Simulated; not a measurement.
**Single-point calculation, with input and output: C2H8AlBO**

System: C2H8AlBO, SMILES [BH2][AlH][CH2]CO.
Method: RKS r2SCANh/6-311G**.

The geometry comes from this level: PBE0-D4/def2-TZVP.

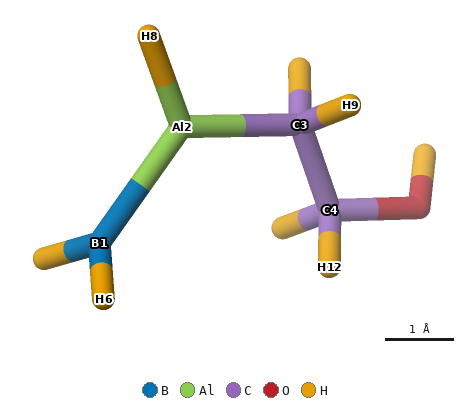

**Figure 1.** The input geometry (stick view, seen at a tilt; atoms are numbered from 1 in the order of the input). Sticks mark near contacts.

Input
```yaml
crystal:
  periodic: [false, false, false]
  atoms:
    - {symbol: B, position_ang: [-2.500836, 0.851425, 0.255859]}
    - {symbol: Al, position_ang: [-0.728920, 0.444600, 1.344722]}
    - {symbol: C, position_ang: [0.900170, -0.268229, 0.492210]}
    - {symbol: C, position_ang: [0.838401, -0.492151, -1.003796]}
    - {symbol: O, position_ang: [1.987414, -1.122132, -1.540540]}
    - {symbol: H, position_ang: [-3.364175, 0.035882, 0.078707]}
    - {symbol: H, position_ang: [-2.731374, 1.921718, -0.237653]}
    - {symbol: H, position_ang: [-0.668439, 0.707472, 2.918471]}
    - {symbol: H, position_ang: [1.148028, -1.211773, 0.997905]}
    - {symbol: H, position_ang: [1.721766, 0.419854, 0.741942]}
    - {symbol: H, position_ang: [0.652294, 0.461586, -1.520935]}
    - {symbol: H, position_ang: [0.008500, -1.156354, -1.261878]}
    - {symbol: H, position_ang: [2.757670, -0.626499, -1.250213]}
basis:
  gaussian: {orbitals: "6-311G**"}
hamiltonian: {xc: {name: r2SCANh}}
accuracy: high
```

Run on 4 threads of Intel Xeon, 15 GiB of memory available, shared host.

Command:
```bash
dft run in.yaml --threads 4 --pin off --events-out ev --progress --plain --max-ram 10444MiB
```

What the program printed
```
Error: [file] can't be read: No such file or directory (os error 2)
```

What the run reported

```json
{"quantity": "outcome", "value": "refused by the program"}
```

This input holds a deliberate fault: basis. The program refused the input: “[file] can't be read: No such file or directory (os error 2)”

The run behind this (13 atoms in its input) lasted 0.05 s of wall time on 4 threads of Intel Xeon Platinum 8488C. The machine was shared, so the time is rough. The program was a development build.
